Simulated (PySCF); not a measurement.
**Run report: C$_{2}$H$_{6}$O$_{3}$Zn$_{2}$, geometry relaxation**

The run: geometry relaxation of C$_{2}$H$_{6}$O$_{3}$Zn$_{2}$, SMILES C=[CH][Zn-]1[OH+][Zn-]([OH])[OH+]1. Method and program: PBE0-D3(BJ)/def2-SVP geometry optimisation, gas phase (PySCF 2.14.0).

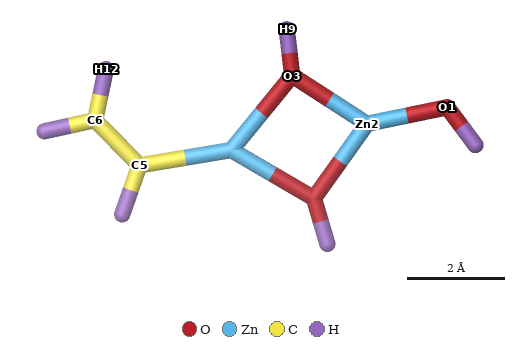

The starting structure (stick view, seen on its broad side; atoms are numbered from 1 in the order of the input). Sticks mark near contacts. Bond lengths as drawn: C–C 1.32 Å, C–H 1.08 Å, C–Zn 1.94 Å, H–O 0.97 to 0.99 Å and O–Zn 1.70 to 2.00 Å.

### Input
```
{"job": {"xc": "PBE0", "basis": "def2-SVP", "d3": "d3bj", "grid": 2, "kind": "geom", "shake": 0.01}, "charge": 0, "multiplicity": 1}
O     -3.795828    -1.627757    -0.402698
Zn    -2.269714    -0.878378    -0.277732
O     -0.609090    -1.368453     0.378710
Zn     0.321482     0.350103    -0.068591
C      2.081703     1.140205     0.105067
C      3.123776     0.543559     0.649435
O     -1.493071     0.797730    -0.745076
H     -4.495462    -1.076038    -0.809202
H     -0.337302    -2.190606     0.814990
H      2.235014     2.153015    -0.236541
H      4.078928     1.031482     0.730309
H      3.097640    -0.462891     1.051079
H     -1.927866     1.570658    -1.182345
```

The first line tells a small driver script what to run in PySCF; the rest is the geometry in Å.

Run on 1 CPU thread, shared host.

Run as:
```bash
OMP_NUM_THREADS=1 python <driver script> task.json out
```

### Output
```
step   0  E = -3862.77813291  max force = 0.060126
step   1  E = -3862.78726189  max force = 0.026051
step   2  E = -3862.78927518  max force = 0.010463
step   3  E = -3862.78968594  max force = 0.001670
step   4  E = -3862.78973258  max force = 0.001021
step   5  E = -3862.78976003  max force = 0.000910
step   6  E = -3862.78977516  max force = 0.000409
step   7  E = -3862.78977928  max force = 0.000358
optimisation converged
```

### Trajectory as extended XYZ (Å, eV, eV/Å), 8 frames, from step=0 to step=7
```
13
Properties=species:S:1:pos:R:3:forces:R:3 step=0 energy=-105111.54688
O    -3.7958   -1.6278   -0.4027   -3.0918  -0.5857  -0.6198
Zn   -2.2697   -0.8784   -0.2777    0.9515   0.8246  -0.0612
O    -0.6091   -1.3684    0.3787    1.2202  -0.0098   0.3549
Zn    0.3215    0.3501   -0.0686   -0.5398  -0.2349  -0.0425
C     2.0817    1.1402    0.1051   -1.2014  -0.0441  -0.2518
C     3.1238    0.5436    0.6494    0.4001  -0.5131   0.3206
O    -1.4931    0.7977   -0.7451    0.0286   1.1390  -0.4644
H    -4.4955   -1.0760   -0.8092    0.6448  -0.5902   0.4053
H    -0.3373   -2.1906    0.8150   -0.1056   0.6055  -0.2968
H     2.2350    2.1530   -0.2365    0.1185   0.6571  -0.2809
H     4.0789    1.0315    0.7303    0.7802   0.3828   0.0899
H     3.0976   -0.4629    1.0511   -0.0646  -0.4661   0.1353
H    -1.9279    1.5707   -1.1824    0.8593  -1.1651   0.7114
13
Properties=species:S:1:pos:R:3:forces:R:3 step=1 energy=-105111.79530
O    -3.9943   -1.7075   -0.4300    1.3396   0.2684   0.2643
Zn   -2.3273   -0.8766   -0.2967   -0.9659  -0.4293  -0.1007
O    -0.5521   -1.3028    0.3680   -0.4599   0.0616  -0.1525
Zn    0.3247    0.3579   -0.0687    0.2759   0.1084   0.0379
C     2.0855    1.1452    0.1091   -0.0857   0.0848   0.0097
C     3.1421    0.5376    0.6607    0.0446  -0.0475   0.0256
O    -1.4301    0.7992   -0.7300   -0.1426  -0.5945   0.1986
H    -4.6703   -1.1599   -0.8296   -0.0753   0.2550  -0.1211
H    -0.2525   -2.1000    0.8021    0.0713  -0.0738   0.0468
H     2.2564    2.1746   -0.2367    0.0269   0.0225  -0.0448
H     4.1197    1.0270    0.7500    0.0651   0.0308   0.0162
H     3.1021   -0.4832    1.0584   -0.0217  -0.0470  -0.0080
H    -1.7941    1.5712   -1.1487   -0.0722   0.3606  -0.1719
13
Properties=species:S:1:pos:R:3:forces:R:3 step=2 energy=-105111.85008
O    -3.9559   -1.7097   -0.4209    0.5380   0.2372   0.0568
Zn   -2.3319   -0.8812   -0.2967   -0.4683  -0.2221  -0.0473
O    -0.5679   -1.2997    0.3650   -0.1607  -0.0129  -0.0348
Zn    0.3263    0.3631   -0.0668    0.1394   0.0646   0.0130
C     2.0847    1.1625    0.1080   -0.0287   0.0041   0.0175
C     3.1315    0.5351    0.6610    0.0194  -0.0218  -0.0063
O    -1.4401    0.7863   -0.7291   -0.2079  -0.0752  -0.0314
H    -4.6199   -1.1434   -0.8263    0.0262   0.0189  -0.0011
H    -0.2666   -2.0981    0.8003    0.0360   0.0169  -0.0023
H     2.2640    2.1905   -0.2410    0.0212  -0.0152   0.0087
H     4.1200    1.0036    0.7657   -0.0048   0.0192  -0.0133
H     3.0690   -0.4922    1.0419   -0.0063   0.0018   0.0099
H    -1.8031    1.5660   -1.1532    0.0965  -0.0155   0.0307
13
Properties=species:S:1:pos:R:3:forces:R:3 step=3 energy=-105111.86126
O    -3.9369   -1.7018   -0.4244   -0.0859   0.0210  -0.0312
Zn   -2.3461   -0.8817   -0.3031    0.0683   0.0202   0.0046
O    -0.5912   -1.3021    0.3591    0.0112  -0.0196   0.0170
Zn    0.3226    0.3580   -0.0622    0.0218   0.0060   0.0130
C     2.0827    1.1528    0.1180   -0.0237  -0.0214   0.0220
C     3.1374    0.5335    0.6654    0.0125   0.0429  -0.0209
O    -1.4505    0.7778   -0.7293   -0.0565  -0.0130  -0.0145
H    -4.5938   -1.1278   -0.8315   -0.0203  -0.0518   0.0136
H    -0.2888   -2.1009    0.7931    0.0252   0.0173  -0.0051
H     2.2648    2.1793   -0.2327   -0.0085   0.0027  -0.0153
H     4.1180    1.0230    0.7508    0.0052  -0.0466   0.0244
H     3.0904   -0.4906    1.0575   -0.0009   0.0153  -0.0092
H    -1.7987    1.5631   -1.1529    0.0516   0.0269   0.0017
13
Properties=species:S:1:pos:R:3:forces:R:3 step=4 energy=-105111.86253
O    -3.9343   -1.7054   -0.4248   -0.0182   0.0181  -0.0110
Zn   -2.3434   -0.8795   -0.3044    0.0209   0.0077  -0.0041
O    -0.5864   -1.2967    0.3589   -0.0077  -0.0081   0.0070
Zn    0.3239    0.3644   -0.0629    0.0089   0.0126   0.0051
C     2.0826    1.1602    0.1177    0.0285   0.0210   0.0099
C     3.1324    0.5329    0.6657   -0.0203  -0.0525   0.0086
O    -1.4495    0.7819   -0.7316   -0.0475  -0.0291  -0.0049
H    -4.5992   -1.1409   -0.8310   -0.0142  -0.0252   0.0048
H    -0.2800   -2.0937    0.7930    0.0213   0.0071  -0.0014
H     2.2670    2.1862   -0.2336    0.0008   0.0026  -0.0043
H     4.1235    0.9970    0.7653   -0.0168   0.0333  -0.0174
H     3.0670   -0.4923    1.0510    0.0054  -0.0131   0.0089
H    -1.7937    1.5686   -1.1555    0.0389   0.0256  -0.0011
13
Properties=species:S:1:pos:R:3:forces:R:3 step=5 energy=-105111.86327
O    -3.9340   -1.7065   -0.4281    0.0404   0.0201   0.0050
Zn   -2.3428   -0.8759   -0.3076   -0.0255  -0.0061  -0.0123
O    -0.5849   -1.2927    0.3583   -0.0242  -0.0034   0.0005
Zn    0.3246    0.3683   -0.0622   -0.0008   0.0181  -0.0010
C     2.0835    1.1616    0.1209   -0.0110  -0.0121   0.0025
C     3.1279    0.5262    0.6694    0.0079   0.0108  -0.0074
O    -1.4477    0.7861   -0.7339   -0.0468  -0.0235  -0.0066
H    -4.6070   -1.1516   -0.8337   -0.0011  -0.0036   0.0000
H    -0.2754   -2.0885    0.7923    0.0134   0.0022  -0.0011
H     2.2718    2.1871   -0.2304    0.0111  -0.0106   0.0103
H     4.1180    0.9923    0.7680    0.0083   0.0022  -0.0001
H     3.0610   -0.4997    1.0532   -0.0029   0.0011   0.0044
H    -1.7851    1.5760   -1.1582    0.0312   0.0047   0.0058
13
Properties=species:S:1:pos:R:3:forces:R:3 step=6 energy=-105111.86369
O    -3.9342   -1.7058   -0.4341    0.0141  -0.0008   0.0060
Zn   -2.3465   -0.8719   -0.3132   -0.0030   0.0049  -0.0107
O    -0.5902   -1.2909    0.3563   -0.0161  -0.0015   0.0024
Zn    0.3227    0.3693   -0.0605   -0.0020   0.0076   0.0040
C     2.0837    1.1574    0.1272    0.0003  -0.0036  -0.0014
C     3.1301    0.5238    0.6741    0.0020   0.0030  -0.0022
O    -1.4482    0.7887   -0.7365   -0.0210  -0.0091  -0.0049
H    -4.6125   -1.1575   -0.8395    0.0042   0.0040  -0.0015
H    -0.2786   -2.0862    0.7897    0.0042   0.0010  -0.0027
H     2.2746    2.1823   -0.2241    0.0010   0.0004   0.0022
H     4.1196    0.9924    0.7694    0.0025  -0.0038   0.0026
H     3.0657   -0.5014    1.0601   -0.0019   0.0014   0.0011
H    -1.7762    1.5824   -1.1609    0.0157  -0.0034   0.0052
13
Properties=species:S:1:pos:R:3:forces:R:3 step=7 energy=-105111.86380
O    -3.9310   -1.7062   -0.4393   -0.0132  -0.0171   0.0048
Zn   -2.3475   -0.8678   -0.3186    0.0184   0.0136  -0.0082
O    -0.5929   -1.2875    0.3544   -0.0002   0.0025   0.0055
Zn    0.3220    0.3725   -0.0595   -0.0062   0.0031   0.0044
C     2.0842    1.1576    0.1317   -0.0011  -0.0045  -0.0037
C     3.1277    0.5195    0.6789    0.0020   0.0026   0.0007
O    -1.4477    0.7917   -0.7394    0.0000  -0.0063   0.0005
H    -4.6125   -1.1623   -0.8449    0.0021   0.0072  -0.0034
H    -0.2797   -2.0825    0.7874   -0.0020  -0.0017  -0.0029
H     2.2788    2.1820   -0.2188    0.0012  -0.0009   0.0023
H     4.1192    0.9835    0.7756    0.0008  -0.0016   0.0023
H     3.0584   -0.5056    1.0644   -0.0005  -0.0001  -0.0002
H    -1.7687    1.5880   -1.1639   -0.0015   0.0032  -0.0022
```

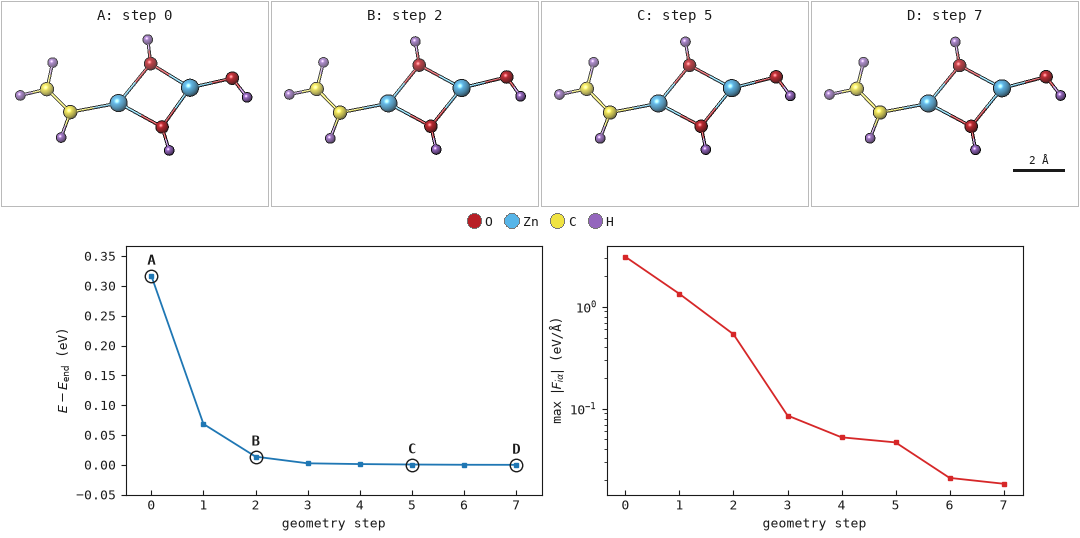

Frames of the relaxation (ball-and-stick view, seen at a tilt) above the curves, on which the letters mark them (steps are counted from 0).

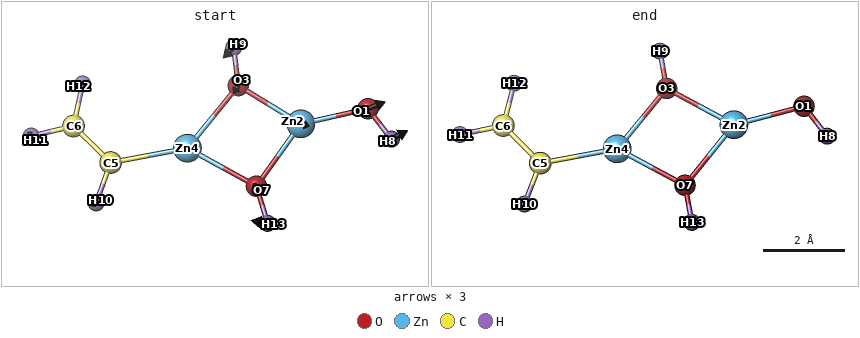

Before (left) and after (right) the relaxation, at one scale (ball-and-stick view, seen at a tilt). The black arrows give the displacements, magnified 3 times. The energy falls by 0.317 eV in 7 geometry steps. The largest force component goes from 3.1 to 0.018 eV/Å. The largest moves after the best rigid fit, 0.16 Å, are those of O1 and H8. By element the largest moves are O 0.16 Å, H 0.16 Å, Zn 0.08 Å, C 0.03 Å. Among the contacts that change: O1–Zn2 1.705 → 1.796 Å, Zn2–O3 1.852 → 1.926 Å, O3–Zn4 2.005 → 1.940 Å, Zn4–O7 1.988 → 1.942 Å. Among the angles that change: Zn4–O7–H13 136.7° → 129.8°, O3–Zn2–O7 87.4° → 80.7°, O1–Zn2–O7 137.2° → 142.8°. (Atoms are counted from 1 in the order of the input.)

### Key numbers

- outcome: converged
- total energy: −3862.789779 hartree
- dipole moment: 1.78 D
- point group: Cs
- wall time: 2.7 min
- peak memory: 0.82 GiB

Hardware: one thread of Arm Neoverse V1. The machine was shared with other jobs.
